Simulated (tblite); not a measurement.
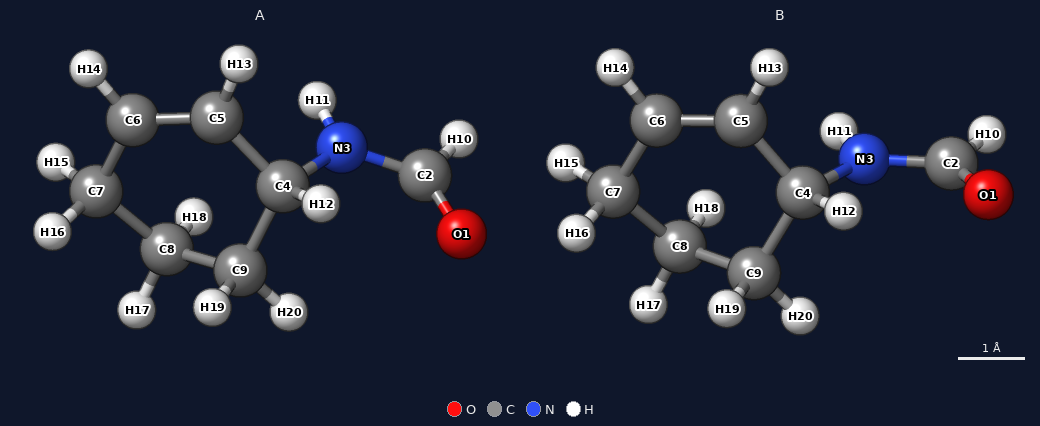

Two geometries of C7H11NO, drawn at one scale. One is the start of a relaxation, the other its converged end. The picture is a ball-and-stick view, seen at a tilt.

Computed with GFN2-xTB geometry optimisation, gas phase in tblite 0.8.0. 

**Which of the two is the end point?**

Structure B is the relaxed one. The atom that moves furthest after the best rigid fit is O1 (0.81 Å). By element the largest moves are O 0.81 Å, H 0.58 Å, C 0.30 Å, N 0.22 Å. Near-neighbour distances that change, for instance: O1–C2 1.236 → 1.205 Å, C5–C6 1.349 → 1.323 Å, C2–H10 1.091 → 1.108 Å, N3–C4 1.443 → 1.457 Å. Bond angles that change, for instance: N3–C4–H12 108.4° → 104.7°, C7–C8–C9 112.2° → 109.7°, N3–C4–C5 107.3° → 109.4°. Groups turn about N3–C4 by about 30°. After 97 geometry steps the energy has fallen by 2.94 kcal/mol.
